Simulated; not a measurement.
System: TaNbN₂, space group Pmmm (No. 47), 4 atoms in the cell.

```cif
data_structure
_symmetry_space_group_name_H-M 'Pmmm'
_symmetry_Int_Tables_number 47
_cell_length_a 3.0318
_cell_length_b 3.1160
_cell_length_c 6.6825
_cell_angle_alpha 90.000
_cell_angle_beta 90.000
_cell_angle_gamma 90.000
_cell_volume 63.13
loop_
_atom_site_label
_atom_site_type_symbol
_atom_site_symmetry_multiplicity
_atom_site_Wyckoff_symbol
_atom_site_fract_x
_atom_site_fract_y
_atom_site_fract_z
_atom_site_occupancy
Ta1 Ta 1 b 0.50000 0.00000 0.00000 1
Nb1 Nb 1 c 0.00000 0.00000 0.50000 1
N1 N 2 q 0.00000 0.00000 0.20387 1
```

DFT PBE, scalar-relativistic, plane waves, PAW, no spin polarisation, 16×14×8 k mesh, 420 eV cutoff, Gaussian smearing of 0.1 eV.

Predict the main features of the band structure and density of states. The path is Γ–X–S–Y–Γ–Z–U–R–T–Z|X–U|Y–T|S–R.

A metal: 2 bands cross the Fermi level along this path. Bands cross the Fermi level on Γ–X, X–S, S–Y, Y–Γ, Z–U, U–R, R–T, T–Z and S–R, and not on Γ–Z, X–U and Y–T. At T the nearest levels lie 1.71 eV below and 0.64 eV above the Fermi level. The density of states at the Fermi level is about 2.1 per eV and cell (mean within 0.25 eV), or 0.52 per atom.

The structure is an invented one, so it need not be a known or stable phase. Spin-orbit coupling is left out, which matters for Ta.

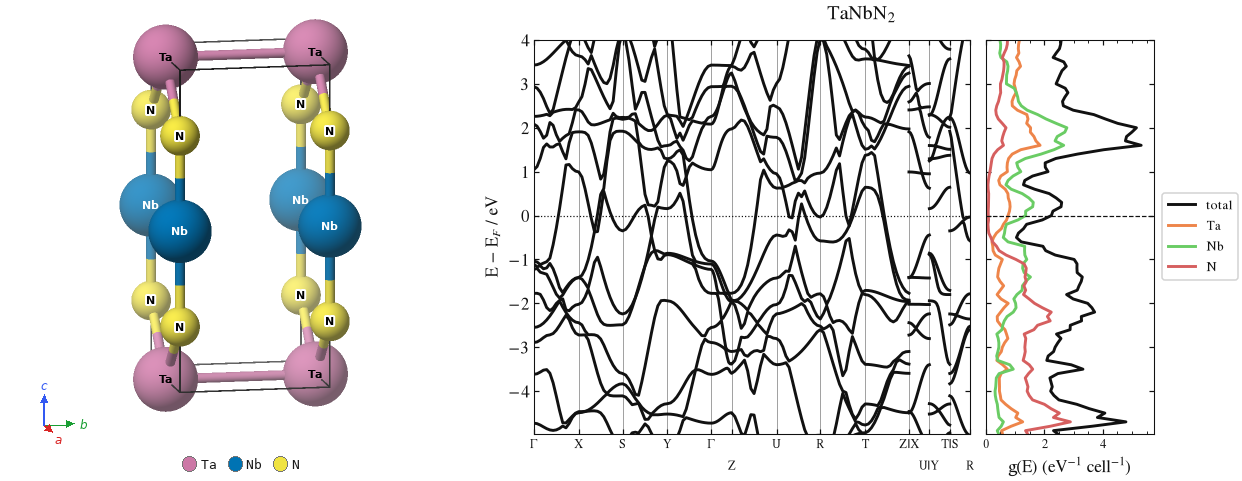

Band structure and density of states, beside the structure. Energies are counted from the Fermi level. The partial curves are projected on Löwdin-orthogonalised atomic shells.

Run time: the PBE single point behind this (4 atoms in its input) took 3.3 min (wall time) on one thread of AMD EPYC (Zen 3), with a peak memory of 0.93 GiB. Launch command: `dft run input.yaml --threads 1 --pin off --max-ram 2560MiB --backend cpu --events-out ev --progress --plain --runs-dir out`. The host was shared, and the program was a development build.
